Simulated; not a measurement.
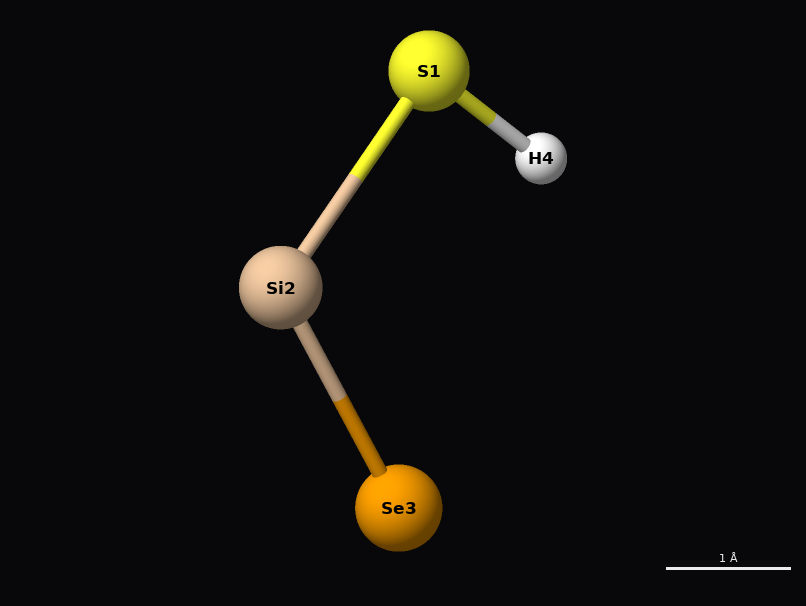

The view is orthographic, and the bar gives the scale. State: charge −1, singlet. The geometry was computed by an optimisation with PBE0-D4/def2-TZVPD. No frequency run is at hand to confirm it as a minimum.

Reconstruct the coordinates (Å) as seen: x to the right, y up, z towards the viewer, origin at the mean of the atomic positions.

```xyz
4
HSSeSi
S    0.13   1.50   0.00
Si  -1.06  -0.25   0.75
Se  -0.11  -2.03  -0.05
H    1.04   0.79  -0.70
```

Timing: the PBE0-D4/def2-TZVPD run behind this (4 atoms in its input) took 20 s on 2 threads of Arm Neoverse V2. The host was shared, and the program was a development build.
